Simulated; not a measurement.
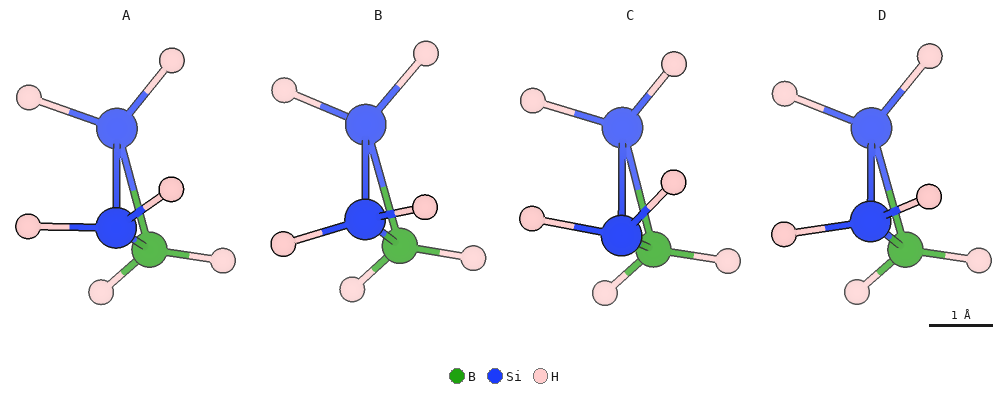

4 geometries from one relaxation of BSi2H6 (charge −1), in shuffled order. The picture is a ball-and-stick view, seen from a free direction.

Method: RKS PBE0-D4/def2-TZVPD. Set-up: force threshold 0.005 eV/Å; at most 200 steps.

Order the frames from highest to lowest energy.

Answer. C, A, D, B. They are steps 0, 5, 6, 11, at +26.0 kJ/mol, +18.7 kJ/mol, +10.1 kJ/mol relative to the last. The largest moves after the best rigid fit, 0.47 Å, are those of H atoms. Largest moves by element: H 0.47 Å, Si 0.29 Å, B 0.08 Å. Some distances before and after: Si–Si 2.630 → 2.302 Å, H–Si 1.522 → 1.501 Å, B–H 1.224 → 1.211 Å, B–Si 2.023 → 2.035 Å. Among the angles between lasting bonds that change: Si–Si–H 93.9° → 118.5°, Si–Si–H 93.9° → 118.5°, Si–Si–H 95.1° → 118.5°. After 10 accepted moves (11 points after the start) the energy has fallen by 26.0 kJ/mol. Largest force component: 0.36 eV/Å at the start, 0.0049 eV/Å at the end. The line search rejected the trial step at point 3 of the run, counted from 0. Cost: 20 s on 2 threads of AMD EPYC 9R45 96-Core (shared host).
